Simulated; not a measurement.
Run report: GaH4Cl, molecular dynamics (part 1 of 3)

The run: molecular dynamics of GaH4Cl. Method and program: RKS PBE-D4/def2-TZVP.

It belongs to a series of runs on one base structure; here: dynamics from the highest image of the converged band. Figures and captions count atoms from 1; the log counts them from 0 in places.

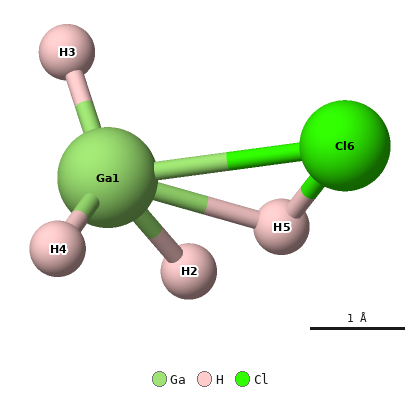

Figure 1. The structure as given in the input (ball-and-stick view, seen at a tilt; atoms are numbered from 1 in the order of the input). Sticks mark near contacts.

The input
```yaml
crystal:
  periodic: [false, false, false]
  atoms:
    - { symbol: Ga, position_ang: [-0.436268, 0.560446, 0.134901] }
    - { symbol: H, position_ang: [0.49176, 0.193432, -1.214503] }
    - { symbol: H, position_ang: [0.265585, 1.58184, 1.082737] }
    - { symbol: H, position_ang: [-1.930113, 0.14417, -0.036647] }
    - { symbol: H, position_ang: [0.815346, -0.802205, -0.568061] }
    - { symbol: Cl, position_ang: [0.79379, -1.677582, 0.601573] }
basis:
  gaussian: { orbitals: def2-TZVP }
hamiltonian:
  xc: pbe
  dispersion: d4
md:
  timestep: 0.5
  n_steps: 200
  ensemble: nve
  temperature: 100.0
  initial_velocities: maxwell_boltzmann
  seed: 7556
```

Command:
```bash
dft run input.yaml --threads 2 --pin off --max-ram 3072MiB --backend cpu --events-out ev --progress --plain --runs-dir out
```

Output
```
Engine: dft, x86_64-unknown-linux-gnu
Functional definition: PBE
  parameter kappa = 0.804
  parameter beta = 0.06672455060314922
  exchange = pbe_x(kappa = kappa, mu = beta*pi^2/3)
  correlation = pbe_c(beta = beta)
800 factors; their error is unknown
mean field evaluation 1: about -64950.4838 eV, gradient 3.7e1 eV
mean field evaluation 2: about -64949.6810 eV, gradient 5.5e1 eV
mean field evaluation 4: about -64952.1642 eV, gradient 1.4e0 eV
mean field evaluation 8: about -64952.1541 eV, gradient 2.9e-2 eV
mean field -64952.15408347 eV, -2386.9476364161 hartree, gradient 5.5e-5 eV, S^2 0.000000; 0 other end points of the search recorded, 0 dependent functions left out
the calculation of the forces begins
reference -64952.15412082 eV, -2386.9476377889 hartree; 26, 26 occupied and 83, 83 virtual orbitals, 800 factors
md step     0: t =     0.00 fs  T =   100.0 K  F+E_penalty+E_count = -64952.25318034 eV  E_kin = 0.051704 eV  conserved = -64952.20147634 eV  (24 SCF iters)
these checks for a lower state are left out or cut short: starts, cluster_reference, orbital_swaps, neighbouring_geometries, increment
800 factors; their error is unknown
mean field evaluation 16: about -64952.1699 eV, gradient 3.3e-4 eV
mean field -64952.15358335 eV, -2386.9476180372 hartree, gradient 1.7e-5 eV, S^2 0.000000; 0 other end points of the search recorded, 0 dependent functions left out
the calculation of the forces begins
reference -64952.15362073 eV, -2386.9476194108 hartree; 26, 26 occupied and 83, 83 virtual orbitals, 800 factors
md step     1: t =     0.50 fs  T =    99.1 K  F+E_penalty+E_count = -64952.25270548 eV  E_kin = 0.051233 eV  conserved = -64952.20147276 eV  (29 SCF iters)
[... from here on the SCF iterations and repeated set-up lines of each step are left out, up to the last step ...]
md step     2: t =     1.00 fs  T =    96.5 K  F+E_penalty+E_count = -64952.25138206 eV  E_kin = 0.049919 eV  conserved = -64952.20146316 eV  (29 SCF iters)
md step     3: t =     1.50 fs  T =    92.7 K  F+E_penalty+E_count = -64952.24936238 eV  E_kin = 0.047914 eV  conserved = -64952.20144856 eV  (29 SCF iters)
md step     4: t =     2.00 fs  T =    87.9 K  F+E_penalty+E_count = -64952.24687725 eV  E_kin = 0.045446 eV  conserved = -64952.20143078 eV  (28 SCF iters)
md step     5: t =     2.50 fs  T =    82.8 K  F+E_penalty+E_count = -64952.24420734 eV  E_kin = 0.042795 eV  conserved = -64952.20141219 eV  (29 SCF iters)
md step     6: t =     3.00 fs  T =    77.8 K  F+E_penalty+E_count = -64952.24164575 eV  E_kin = 0.040250 eV  conserved = -64952.20139540 eV  (29 SCF iters)
md step     7: t =     3.50 fs  T =    73.6 K  F+E_penalty+E_count = -64952.23945732 eV  E_kin = 0.038075 eV  conserved = -64952.20138276 eV  (28 SCF iters)
md step     8: t =     4.00 fs  T =    70.5 K  F+E_penalty+E_count = -64952.23784148 eV  E_kin = 0.036465 eV  conserved = -64952.20137605 eV  (29 SCF iters)
md step     9: t =     4.50 fs  T =    68.7 K  F+E_penalty+E_count = -64952.23690448 eV  E_kin = 0.035528 eV  conserved = -64952.20137611 eV  (28 SCF iters)
md step    10: t =     5.00 fs  T =    68.2 K  F+E_penalty+E_count = -64952.23664647 eV  E_kin = 0.035264 eV  conserved = -64952.20138269 eV  (28 SCF iters)
md step    11: t =     5.50 fs  T =    68.8 K  F+E_penalty+E_count = -64952.23696510 eV  E_kin = 0.035571 eV  conserved = -64952.20139455 eV  (28 SCF iters)
md step    12: t =     6.00 fs  T =    70.1 K  F+E_penalty+E_count = -64952.23767495 eV  E_kin = 0.036265 eV  conserved = -64952.20140969 eV  (29 SCF iters)
md step    13: t =     6.50 fs  T =    71.8 K  F+E_penalty+E_count = -64952.23853882 eV  E_kin = 0.037113 eV  conserved = -64952.20142571 eV  (28 SCF iters)
md step    14: t =     7.00 fs  T =    73.2 K  F+E_penalty+E_count = -64952.23930516 eV  E_kin = 0.037865 eV  conserved = -64952.20144024 eV  (28 SCF iters)
md step    15: t =     7.50 fs  T =    74.1 K  F+E_penalty+E_count = -64952.23974546 eV  E_kin = 0.038294 eV  conserved = -64952.20145131 eV  (28 SCF iters)
md step    16: t =     8.00 fs  T =    73.9 K  F+E_penalty+E_count = -64952.23968557 eV  E_kin = 0.038228 eV  conserved = -64952.20145751 eV  (28 SCF iters)
md step    17: t =     8.50 fs  T =    72.7 K  F+E_penalty+E_count = -64952.23902762 eV  E_kin = 0.037569 eV  conserved = -64952.20145828 eV  (25 SCF iters)
md step    18: t =     9.00 fs  T =    70.2 K  F+E_penalty+E_count = -64952.23775964 eV  E_kin = 0.036306 eV  conserved = -64952.20145375 eV  (29 SCF iters)
md step    19: t =     9.50 fs  T =    66.7 K  F+E_penalty+E_count = -64952.23595350 eV  E_kin = 0.034509 eV  conserved = -64952.20144474 eV  (28 SCF iters)
md step    20: t =    10.00 fs  T =    62.5 K  F+E_penalty+E_count = -64952.23375237 eV  E_kin = 0.032320 eV  conserved = -64952.20143251 eV  (29 SCF iters)
md step    21: t =    10.50 fs  T =    57.9 K  F+E_penalty+E_count = -64952.23135054 eV  E_kin = 0.029932 eV  conserved = -64952.20141880 eV  (28 SCF iters)
md step    22: t =    11.00 fs  T =    53.3 K  F+E_penalty+E_count = -64952.22896786 eV  E_kin = 0.027563 eV  conserved = -64952.20140504 eV  (28 SCF iters)
md step    23: t =    11.50 fs  T =    49.2 K  F+E_penalty+E_count = -64952.22682374 eV  E_kin = 0.025431 eV  conserved = -64952.20139292 eV  (29 SCF iters)
md step    24: t =    12.00 fs  T =    45.9 K  F+E_penalty+E_count = -64952.22511125 eV  E_kin = 0.023727 eV  conserved = -64952.20138381 eV  (28 SCF iters)
md step    25: t =    12.50 fs  T =    43.7 K  F+E_penalty+E_count = -64952.22397561 eV  E_kin = 0.022597 eV  conserved = -64952.20137869 eV  (29 SCF iters)
md step    26: t =    13.00 fs  T =    42.8 K  F+E_penalty+E_count = -64952.22349806 eV  E_kin = 0.022120 eV  conserved = -64952.20137813 eV  (28 SCF iters)
md step    27: t =    13.50 fs  T =    43.1 K  F+E_penalty+E_count = -64952.22368694 eV  E_kin = 0.022305 eV  conserved = -64952.20138222 eV  (28 SCF iters)
md step    28: t =    14.00 fs  T =    44.7 K  F+E_penalty+E_count = -64952.22447656 eV  E_kin = 0.023086 eV  conserved = -64952.20139050 eV  (28 SCF iters)
md step    29: t =    14.50 fs  T =    47.1 K  F+E_penalty+E_count = -64952.22573427 eV  E_kin = 0.024332 eV  conserved = -64952.20140208 eV  (28 SCF iters)
md step    30: t =    15.00 fs  T =    50.0 K  F+E_penalty+E_count = -64952.22727520 eV  E_kin = 0.025860 eV  conserved = -64952.20141563 eV  (29 SCF iters)
md step    31: t =    15.50 fs  T =    53.1 K  F+E_penalty+E_count = -64952.22888352 eV  E_kin = 0.027454 eV  conserved = -64952.20142954 eV  (29 SCF iters)
md step    32: t =    16.00 fs  T =    55.9 K  F+E_penalty+E_count = -64952.23033831 eV  E_kin = 0.028896 eV  conserved = -64952.20144207 eV  (29 SCF iters)
md step    33: t =    16.50 fs  T =    58.0 K  F+E_penalty+E_count = -64952.23144135 eV  E_kin = 0.029990 eV  conserved = -64952.20145154 eV  (29 SCF iters)
md step    34: t =    17.00 fs  T =    59.2 K  F+E_penalty+E_count = -64952.23204354 eV  E_kin = 0.030587 eV  conserved = -64952.20145659 eV  (28 SCF iters)
md step    35: t =    17.50 fs  T =    59.2 K  F+E_penalty+E_count = -64952.23206645 eV  E_kin = 0.030610 eV  conserved = -64952.20145636 eV  (24 SCF iters)
md step    36: t =    18.00 fs  T =    58.1 K  F+E_penalty+E_count = -64952.23151538 eV  E_kin = 0.030065 eV  conserved = -64952.20145071 eV  (29 SCF iters)
md step    37: t =    18.50 fs  T =    56.2 K  F+E_penalty+E_count = -64952.23048148 eV  E_kin = 0.029041 eV  conserved = -64952.20144026 eV  (28 SCF iters)
md step    38: t =    19.00 fs  T =    53.6 K  F+E_penalty+E_count = -64952.22913137 eV  E_kin = 0.027705 eV  conserved = -64952.20142642 eV  (29 SCF iters)
md step    39: t =    19.50 fs  T =    50.8 K  F+E_penalty+E_count = -64952.22768497 eV  E_kin = 0.026274 eV  conserved = -64952.20141118 eV  (28 SCF iters)
md step    40: t =    20.00 fs  T =    48.3 K  F+E_penalty+E_count = -64952.22638418 eV  E_kin = 0.024987 eV  conserved = -64952.20139680 eV  (28 SCF iters)
md step    41: t =    20.50 fs  T =    46.6 K  F+E_penalty+E_count = -64952.22545697 eV  E_kin = 0.024071 eV  conserved = -64952.20138548 eV  (29 SCF iters)
md step    42: t =    21.00 fs  T =    45.8 K  F+E_penalty+E_count = -64952.22508275 eV  E_kin = 0.023704 eV  conserved = -64952.20137900 eV  (28 SCF iters)
md step    43: t =    21.50 fs  T =    46.4 K  F+E_penalty+E_count = -64952.22536471 eV  E_kin = 0.023986 eV  conserved = -64952.20137836 eV  (28 SCF iters)
md step    44: t =    22.00 fs  T =    48.2 K  F+E_penalty+E_count = -64952.22631411 eV  E_kin = 0.024930 eV  conserved = -64952.20138364 eV  (29 SCF iters)
md step    45: t =    22.50 fs  T =    51.2 K  F+E_penalty+E_count = -64952.22784908 eV  E_kin = 0.026455 eV  conserved = -64952.20139400 eV  (28 SCF iters)
md step    46: t =    23.00 fs  T =    54.9 K  F+E_penalty+E_count = -64952.22980788 eV  E_kin = 0.028400 eV  conserved = -64952.20140784 eV  (28 SCF iters)
md step    47: t =    23.50 fs  T =    59.1 K  F+E_penalty+E_count = -64952.23197439 eV  E_kin = 0.030551 eV  conserved = -64952.20142304 eV  (27 SCF iters)
md step    48: t =    24.00 fs  T =    63.2 K  F+E_penalty+E_count = -64952.23411130 eV  E_kin = 0.032674 eV  conserved = -64952.20143731 eV  (27 SCF iters)
md step    49: t =    24.50 fs  T =    66.8 K  F+E_penalty+E_count = -64952.23599623 eV  E_kin = 0.034548 eV  conserved = -64952.20144856 eV  (28 SCF iters)
md step    50: t =    25.00 fs  T =    69.6 K  F+E_penalty+E_count = -64952.23745505 eV  E_kin = 0.036000 eV  conserved = -64952.20145509 eV  (27 SCF iters)
md step    51: t =    25.50 fs  T =    71.4 K  F+E_penalty+E_count = -64952.23838870 eV  E_kin = 0.036933 eV  conserved = -64952.20145605 eV  (27 SCF iters)
md step    52: t =    26.00 fs  T =    72.2 K  F+E_penalty+E_count = -64952.23878828 eV  E_kin = 0.037337 eV  conserved = -64952.20145093 eV  (27 SCF iters)
md step    53: t =    26.50 fs  T =    72.1 K  F+E_penalty+E_count = -64952.23873908 eV  E_kin = 0.037299 eV  conserved = -64952.20144055 eV  (24 SCF iters)
md step    54: t =    27.00 fs  T =    71.5 K  F+E_penalty+E_count = -64952.23840901 eV  E_kin = 0.036983 eV  conserved = -64952.20142642 eV  (28 SCF iters)
md step    55: t =    27.50 fs  T =    70.8 K  F+E_penalty+E_count = -64952.23802487 eV  E_kin = 0.036614 eV  conserved = -64952.20141068 eV  (28 SCF iters)
md step    56: t =    28.00 fs  T =    70.5 K  F+E_penalty+E_count = -64952.23783812 eV  E_kin = 0.036442 eV  conserved = -64952.20139580 eV  (28 SCF iters)
md step    57: t =    28.50 fs  T =    71.0 K  F+E_penalty+E_count = -64952.23808539 eV  E_kin = 0.036701 eV  conserved = -64952.20138420 eV  (28 SCF iters)
md step    58: t =    29.00 fs  T =    72.7 K  F+E_penalty+E_count = -64952.23895039 eV  E_kin = 0.037572 eV  conserved = -64952.20137789 eV  (28 SCF iters)
md step    59: t =    29.50 fs  T =    75.7 K  F+E_penalty+E_count = -64952.24053345 eV  E_kin = 0.039156 eV  conserved = -64952.20137786 eV  (28 SCF iters)
md step    60: t =    30.00 fs  T =    80.2 K  F+E_penalty+E_count = -64952.24283552 eV  E_kin = 0.041452 eV  conserved = -64952.20138401 eV  (28 SCF iters)
md step    61: t =    30.50 fs  T =    85.8 K  F+E_penalty+E_count = -64952.24575900 eV  E_kin = 0.044364 eV  conserved = -64952.20139530 eV  (28 SCF iters)
md step    62: t =    31.00 fs  T =    92.3 K  F+E_penalty+E_count = -64952.24912466 eV  E_kin = 0.047715 eV  conserved = -64952.20140985 eV  (29 SCF iters)
md step    63: t =    31.50 fs  T =    99.2 K  F+E_penalty+E_count = -64952.25270132 eV  E_kin = 0.051276 eV  conserved = -64952.20142538 eV  (28 SCF iters)
md step    64: t =    32.00 fs  T =   106.0 K  F+E_penalty+E_count = -64952.25624178 eV  E_kin = 0.054802 eV  conserved = -64952.20143961 eV  (28 SCF iters)
md step    65: t =    32.50 fs  T =   112.3 K  F+E_penalty+E_count = -64952.25951890 eV  E_kin = 0.058068 eV  conserved = -64952.20145067 eV  (28 SCF iters)
md step    66: t =    33.00 fs  T =   117.8 K  F+E_penalty+E_count = -64952.26235600 eV  E_kin = 0.060899 eV  conserved = -64952.20145719 eV  (28 SCF iters)
md step    67: t =    33.50 fs  T =   122.2 K  F+E_penalty+E_count = -64952.26464832 eV  E_kin = 0.063190 eV  conserved = -64952.20145853 eV  (28 SCF iters)
md step    68: t =    34.00 fs  T =   125.6 K  F+E_penalty+E_count = -64952.26637347 eV  E_kin = 0.064919 eV  conserved = -64952.20145474 eV  (28 SCF iters)
md step    69: t =    34.50 fs  T =   127.9 K  F+E_penalty+E_count = -64952.26759066 eV  E_kin = 0.066144 eV  conserved = -64952.20144651 eV  (28 SCF iters)
md step    70: t =    35.00 fs  T =   129.6 K  F+E_penalty+E_count = -64952.26842943 eV  E_kin = 0.066994 eV  conserved = -64952.20143511 eV  (28 SCF iters)
md step    71: t =    35.50 fs  T =   130.8 K  F+E_penalty+E_count = -64952.26906909 eV  E_kin = 0.067647 eV  conserved = -64952.20142227 eV  (24 SCF iters)
md step    72: t =    36.00 fs  T =   132.1 K  F+E_penalty+E_count = -64952.26971109 eV  E_kin = 0.068301 eV  conserved = -64952.20141002 eV  (27 SCF iters)
md step    73: t =    36.50 fs  T =   133.7 K  F+E_penalty+E_count = -64952.27054707 eV  E_kin = 0.069147 eV  conserved = -64952.20140039 eV  (27 SCF iters)
md step    74: t =    37.00 fs  T =   136.0 K  F+E_penalty+E_count = -64952.27172730 eV  E_kin = 0.070332 eV  conserved = -64952.20139511 eV  (27 SCF iters)
md step    75: t =    37.50 fs  T =   139.1 K  F+E_penalty+E_count = -64952.27333422 eV  E_kin = 0.071939 eV  conserved = -64952.20139521 eV  (27 SCF iters)
md step    76: t =    38.00 fs  T =   143.1 K  F+E_penalty+E_count = -64952.27536719 eV  E_kin = 0.073966 eV  conserved = -64952.20140072 eV  (27 SCF iters)
md step    77: t =    38.50 fs  T =   147.6 K  F+E_penalty+E_count = -64952.27774260 eV  E_kin = 0.076332 eV  conserved = -64952.20141057 eV  (27 SCF iters)
md step    78: t =    39.00 fs  T =   152.6 K  F+E_penalty+E_count = -64952.28031146 eV  E_kin = 0.078889 eV  conserved = -64952.20142265 eV  (27 SCF iters)
md step    79: t =    39.50 fs  T =   157.5 K  F+E_penalty+E_count = -64952.28289181 eV  E_kin = 0.081457 eV  conserved = -64952.20143433 eV  (25 SCF iters)
md step    80: t =    40.00 fs  T =   162.2 K  F+E_penalty+E_count = -64952.28530908 eV  E_kin = 0.083866 eV  conserved = -64952.20144324 eV  (26 SCF iters)
md step    81: t =    40.50 fs  T =   166.3 K  F+E_penalty+E_count = -64952.28743299 eV  E_kin = 0.085985 eV  conserved = -64952.20144772 eV  (26 SCF iters)
md step    82: t =    41.00 fs  T =   169.7 K  F+E_penalty+E_count = -64952.28920092 eV  E_kin = 0.087753 eV  conserved = -64952.20144766 eV  (26 SCF iters)
md step    83: t =    41.50 fs  T =   172.5 K  F+E_penalty+E_count = -64952.29061887 eV  E_kin = 0.089174 eV  conserved = -64952.20144441 eV  (26 SCF iters)
md step    84: t =    42.00 fs  T =   174.6 K  F+E_penalty+E_count = -64952.29174051 eV  E_kin = 0.090300 eV  conserved = -64952.20144021 eV  (26 SCF iters)
md step    85: t =    42.50 fs  T =   176.4 K  F+E_penalty+E_count = -64952.29263258 eV  E_kin = 0.091195 eV  conserved = -64952.20143737 eV  (26 SCF iters)
md step    86: t =    43.00 fs  T =   177.7 K  F+E_penalty+E_count = -64952.29334051 eV  E_kin = 0.091903 eV  conserved = -64952.20143718 eV  (26 SCF iters)
md step    87: t =    43.50 fs  T =   178.8 K  F+E_penalty+E_count = -64952.29386941 eV  E_kin = 0.092430 eV  conserved = -64952.20143940 eV  (26 SCF iters)
md step    88: t =    44.00 fs  T =   179.4 K  F+E_penalty+E_count = -64952.29418804 eV  E_kin = 0.092746 eV  conserved = -64952.20144239 eV  (26 SCF iters)
md step    89: t =    44.50 fs  T =   179.5 K  F+E_penalty+E_count = -64952.29425433 eV  E_kin = 0.092811 eV  conserved = -64952.20144383 eV  (26 SCF iters)
md step    90: t =    45.00 fs  T =   179.1 K  F+E_penalty+E_count = -64952.29405161 eV  E_kin = 0.092610 eV  conserved = -64952.20144169 eV  (25 SCF iters)
md step    91: t =    45.50 fs  T =   178.3 K  F+E_penalty+E_count = -64952.29362032 eV  E_kin = 0.092185 eV  conserved = -64952.20143486 eV  (26 SCF iters)
md step    92: t =    46.00 fs  T =   177.3 K  F+E_penalty+E_count = -64952.29307351 eV  E_kin = 0.091650 eV  conserved = -64952.20142394 eV  (26 SCF iters)
md step    93: t =    46.50 fs  T =   176.3 K  F+E_penalty+E_count = -64952.29258862 eV  E_kin = 0.091178 eV  conserved = -64952.20141074 eV  (28 SCF iters)
md step    94: t =    47.00 fs  T =   176.0 K  F+E_penalty+E_count = -64952.29237823 eV  E_kin = 0.090980 eV  conserved = -64952.20139801 eV  (28 SCF iters)
md step    95: t =    47.50 fs  T =   176.5 K  F+E_penalty+E_count = -64952.29264676 eV  E_kin = 0.091258 eV  conserved = -64952.20138864 eV  (28 SCF iters)
md step    96: t =    48.00 fs  T =   178.2 K  F+E_penalty+E_count = -64952.29354385 eV  E_kin = 0.092159 eV  conserved = -64952.20138519 eV  (28 SCF iters)
md step    97: t =    48.50 fs  T =   181.3 K  F+E_penalty+E_count = -64952.29512433 eV  E_kin = 0.093735 eV  conserved = -64952.20138914 eV  (28 SCF iters)
md step    98: t =    49.00 fs  T =   185.5 K  F+E_penalty+E_count = -64952.29732412 eV  E_kin = 0.095923 eV  conserved = -64952.20140072 eV  (26 SCF iters)
md step    99: t =    49.50 fs  T =   190.6 K  F+E_penalty+E_count = -64952.29995696 eV  E_kin = 0.098538 eV  conserved = -64952.20141868 eV  (27 SCF iters)
md step   100: t =    50.00 fs  T =   195.9 K  F+E_penalty+E_count = -64952.30273483 eV  E_kin = 0.101295 eV  conserved = -64952.20144030 eV  (27 SCF iters)
md step   101: t =    50.50 fs  T =   200.9 K  F+E_penalty+E_count = -64952.30531105 eV  E_kin = 0.103849 eV  conserved = -64952.20146181 eV  (27 SCF iters)
md step   102: t =    51.00 fs  T =   204.7 K  F+E_penalty+E_count = -64952.30734081 eV  E_kin = 0.105862 eV  conserved = -64952.20147888 eV  (27 SCF iters)
md step   103: t =    51.50 fs  T =   207.1 K  F+E_penalty+E_count = -64952.30855017 eV  E_kin = 0.107063 eV  conserved = -64952.20148742 eV  (26 SCF iters)
md step   104: t =    52.00 fs  T =   207.6 K  F+E_penalty+E_count = -64952.30880003 eV  E_kin = 0.107315 eV  conserved = -64952.20148470 eV  (27 SCF iters)
md step   105: t =    52.50 fs  T =   206.3 K  F+E_penalty+E_count = -64952.30812892 eV  E_kin = 0.106659 eV  conserved = -64952.20147014 eV  (27 SCF iters)
md step   106: t =    53.00 fs  T =   203.7 K  F+E_penalty+E_count = -64952.30676053 eV  E_kin = 0.105314 eV  conserved = -64952.20144608 eV  (27 SCF iters)
md step   107: t =    53.50 fs  T =   200.5 K  F+E_penalty+E_count = -64952.30506681 eV  E_kin = 0.103649 eV  conserved = -64952.20141744 eV  (26 SCF iters)
```

The PBE-D4/def2-TZVP dynamics run behind this (6 atoms in its input) took 3.4 min on 2 threads of AMD EPYC 7R13 (Zen 3), with a peak memory of 0.19 GiB. The host was shared with other jobs. The program was a development build.
